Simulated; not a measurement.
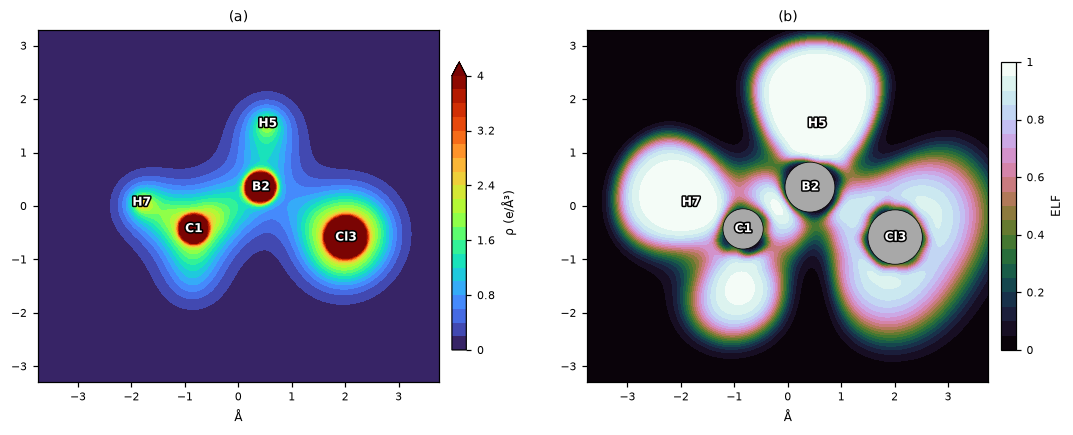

*CH$_{3}$BClIn. (a) electron density; (b) ELF on the plane of atoms B2, C1 and H7. Grey discs cover the atomic cores in the ELF map.*

Geometry: B3LYP-D3(BJ)/def2-SVP; core potentials replace the inner electrons of In.

All numbers below come from isolated molecule in a Gaussian basis; Kohn-Sham density functional theory, functional PBE0.

The calculation's input:

```
crystal:
  periodic: [false, false, false]
  atoms:
    - {symbol: C, position_ang: [-0.487945, 3.201395, 0.326762]}
    - {symbol: B, position_ang: [-0.740686, 1.747978, 0.360042]}
    - {symbol: Cl, position_ang: [-1.165359, 0.916162, -1.237957]}
    - {symbol: In, position_ang: [1.295287, 2.806668, -1.402545]}
    - {symbol: H, position_ang: [-0.522536, 0.979800, 1.260230]}
    - {symbol: H, position_ang: [-0.982615, 3.842618, -0.420200]}
    - {symbol: H, position_ang: [-0.179993, 3.745032, 1.228075]}
basis:
  gaussian:
    orbitals: def2-TZVPD
hamiltonian:
  xc: {name: PBE0}
output: {forces: true, orbitals: {seedname: orbitals}}
```

Command:

```sh
dft run input.yaml --threads 1 --pin off --max-ram 2610MiB --events-out events.jsonl --progress --plain --runs-dir runs
```

What does the map show?

Answer. The section cuts through C, B, Cl and H sites.
C–B (1.48 Å): ρ is about 1.6 e/Å³ halfway; the ELF peaks at about 0.95 between the atoms; a covalent bond.
B–Cl (1.85 Å): the density is about 1.1 e/Å³ at the midpoint; the ELF peaks at about 0.90 between the atoms: a polar covalent bond.
C–H (1.10 Å): ρ is about 1.9 e/Å³ halfway; the ELF climbs to about 1 towards the hydrogen, as it does in any bond to H; a covalent bond by its length.
B–H (1.20 Å): ρ is about 1.2 e/Å³ halfway; the ELF climbs to about 1 towards the hydrogen (a covalent bond by its length).
The ELF also peaks beside Cl3, away from the bonds: lone-pair regions.

The run behind this (7 atoms in its input) took 13 s (wall time) on one thread of Arm Neoverse V1. The host was shared, and the program was a development build.
